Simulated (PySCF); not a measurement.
## C2H6GeO2S: spin–spin coupling calculation

C2H6GeO2S, SMILES C[S][GeH2][C](=O)O, computed with PBE0/aug-cc-pVDZ indirect spin-spin coupling, non-relativistic, IEF-PCM benzene (PySCF 2.14.0).

The geometry comes from this level: GFN2-xTB. It belongs to a series of runs on one base structure; here: solvent benzene; PBE0/aug-cc-pVDZ; damp 0.1. Figures and captions count atoms from 1; the log counts them from 0 in places.

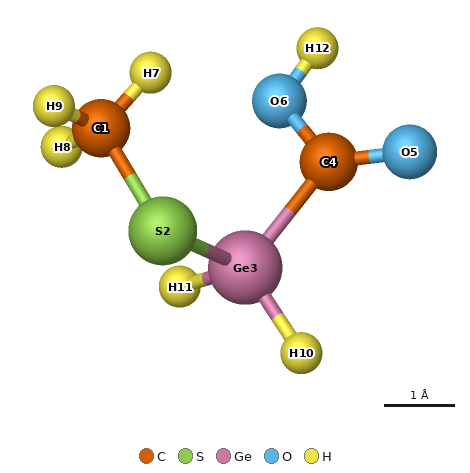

Fig. 1: The input geometry (ball-and-stick view, seen at a tilt; atoms are numbered from 1 in the order of the input). Sticks mark near contacts.

**Results in brief**

```csv
quantity,value
outcome,converged
total energy,−2704.850474 hartree
HOMO,−6.89 eV
LUMO,−0.97 eV
dipole moment,3.19 D
hardware,"1 CPU thread, shared host"
wall time,45 s
peak memory,1.1 GiB
```

**Remarks**

Settings chosen away from the usual ones: solvent benzene; PBE0/aug-cc-pVDZ; damp 0.1. Spin–orbit coupling is left out, which matters for the heavy atoms.

**The input**
```
{"job": {"kind": "j", "xc": "PBE0", "basis": "aug-cc-pVDZ", "solvent": "benzene", "scf": {"damp": 0.1}}, "charge": 0, "multiplicity": 1}
C     -1.900597    -0.063262    -0.708144
S     -1.463553     1.329255     0.395543
Ge     0.378694     0.508164     1.297314
C      1.750826     0.098089    -0.104359
O      2.666142     0.787980    -0.446488
O      1.482024    -1.094176    -0.638076
H     -1.140045    -0.186564    -1.473419
H     -2.010260    -0.975955    -0.129341
H     -2.846261     0.200657    -1.169000
H      0.895986     1.527566     2.271548
H      0.060179    -0.795558     2.004726
H      2.128062    -1.336883    -1.326332
```

The first line tells a small driver script what to run in PySCF; the rest is the geometry in Å.

Run as:
```bash
OMP_NUM_THREADS=1 python <driver script> task.json out
```

**What the program printed**
```
damping 0.10 in the first 6 cycles
final grid: 101848 points
cycle   1  E = -2704.7007242899  dE =  2.110e-01  |g| = 8.672e-01  |ddm| = 6.918e+00
cycle   2  E = -2704.5084685988  dE =  1.923e-01  |g| = 1.327e+00  |ddm| = 2.749e+00
cycle   3  E = -2704.2510897947  dE =  2.574e-01  |g| = 1.766e+00  |ddm| = 3.699e+00
cycle   4  E = -2702.7323376978  dE =  1.519e+00  |g| = 3.021e+00  |ddm| = 5.662e+00
cycle   5  E = -2702.1579016142  dE =  5.744e-01  |g| = 3.544e+00  |ddm| = 8.250e+00
cycle   6  E = -2692.4726245031  dE =  9.685e+00  |g| = 5.347e+00  |ddm| = 1.435e+01
cycle   7  E = -2652.8008103857  dE =  3.967e+01  |g| = 1.193e+01  |ddm| = 3.167e+01
cycle   8  E = -2700.3183926222  dE = -4.752e+01  |g| = 4.242e+00  |ddm| = 2.534e+01
cycle   9  E = -2703.8955775245  dE = -3.577e+00  |g| = 2.050e+00  |ddm| = 6.389e+00
cycle  10  E = -2704.3978547167  dE = -5.023e-01  |g| = 1.412e+00  |ddm| = 3.471e+00
cycle  11  E = -2704.8395407652  dE = -4.417e-01  |g| = 2.162e-01  |ddm| = 2.112e+00
cycle  12  E = -2704.8417474789  dE = -2.207e-03  |g| = 2.026e-01  |ddm| = 6.294e-01
cycle  13  E = -2704.8502876661  dE = -8.540e-03  |g| = 2.596e-02  |ddm| = 2.922e-01
cycle  14  E = -2704.8504462136  dE = -1.585e-04  |g| = 9.382e-03  |ddm| = 6.348e-02
cycle  15  E = -2704.8504707191  dE = -2.451e-05  |g| = 3.537e-03  |ddm| = 2.595e-02
cycle  16  E = -2704.8504735552  dE = -2.836e-06  |g| = 1.019e-03  |ddm| = 6.799e-03
cycle  17  E = -2704.8504737599  dE = -2.048e-07  |g| = 2.717e-04  |ddm| = 1.632e-03
cycle  18  E = -2704.8504737754  dE = -1.546e-08  |g| = 1.083e-04  |ddm| = 5.829e-04
cycle  19  E = -2704.8504737789  dE = -3.458e-09  |g| = 2.069e-05  |ddm| = 2.478e-04
cycle  20  E = -2704.8504737790  dE = -1.123e-10  |g| = 3.294e-06  |ddm| = 5.435e-05
converged SCF energy = -2704.8504737790

Indirect spin-spin couplings (Hz)
  i      j    bonds     total        FC       PSO       DSO        SD
  0 C    1 S    1     -8.920   -10.752     1.785     0.047         -
  0 C    3 C    3      0.271     0.262    -0.027     0.036         -
  0 C    5 O    4     -0.154    -0.149     0.024    -0.029         -
  0 C    6 H    1    155.170   153.831     0.476     0.862         -
  0 C    7 H    1    154.511   153.154     0.510     0.847         -
  0 C    8 H    1    147.594   146.278     0.550     0.765         -
  0 C    9 H    3      4.765     5.437     0.090    -0.763         -
  0 C   10 H    3      1.356     1.335    -0.018     0.040         -
  1 S    3 C    2     -0.277     0.077    -0.346    -0.008         -
  1 S    6 H    2      0.304     0.139     0.165    -0.000         -
  1 S    7 H    2      0.187     0.003     0.189    -0.004         -
  1 S    8 H    2      5.373     4.899     0.480    -0.006         -
  1 S    9 H    2      7.228     7.349     0.008    -0.130         -
  1 S   10 H    2      0.881     1.064    -0.038    -0.145         -
  3 C    4 O    1     15.392     2.772    12.769    -0.149         -
  3 C    5 O    1     28.515    22.511     6.200    -0.196         -
  3 C    6 H    4      0.871     0.616    -0.189     0.444         -
  3 C    8 H    4     -0.309    -0.240     0.107    -0.175         -
  3 C    9 H    2      9.043     9.577    -0.129    -0.404         -
  3 C   10 H    2     11.100    11.491    -0.116    -0.275         -
  3 C   11 H    2     -4.893    -3.534    -0.985    -0.374         -
  4 O    9 H    3      0.359     0.286     0.023     0.049         -
  4 O   10 H    3     -2.077    -2.391    -0.049     0.363         -
  4 O   11 H    3      0.820    -1.556     2.362     0.014         -
  5 O    6 H    5     -0.739    -0.626     0.154    -0.267         -
  5 O    8 H    5     -0.299    -0.308    -0.065     0.074         -
  5 O    9 H    3     -7.560    -7.914    -0.082     0.435         -
  5 O   10 H    3      0.891     0.937     0.047    -0.093         -
  5 O   11 H    1    -86.349   -77.776    -8.088    -0.485         -
  6 H    7 H    2     -9.790    -9.943     2.156    -2.003         -
  6 H    8 H    2    -12.206   -12.199     2.224    -2.231         -
  6 H    9 H    4     -2.624    -0.286     0.470    -2.808         -
  6 H   10 H    4     -0.247     0.102     0.185    -0.534         -
  6 H   11 H    6      0.361     0.145     0.133     0.082         -
  7 H    8 H    2    -12.307   -12.291     2.282    -2.298         -
  7 H    9 H    4     -2.556    -0.123     0.423    -2.856         -
  7 H   10 H    4      1.631     0.387    -0.725     1.969         -
  8 H    9 H    4      1.582     3.185     0.697    -2.300         -
  8 H   10 H    4     -0.750    -0.300     0.655    -1.105         -
  8 H   11 H    6     -0.218     0.038     0.776    -1.032         -
  9 H   10 H    2      6.113    10.203     0.491    -4.582         -
  9 H   11 H    4      1.928     3.550     1.141    -2.763         -
 10 H   11 H    4     -0.976    -0.503     1.310    -1.783         -
```

Hardware used: one thread of Arm Neoverse V1. The machine was shared with other jobs.
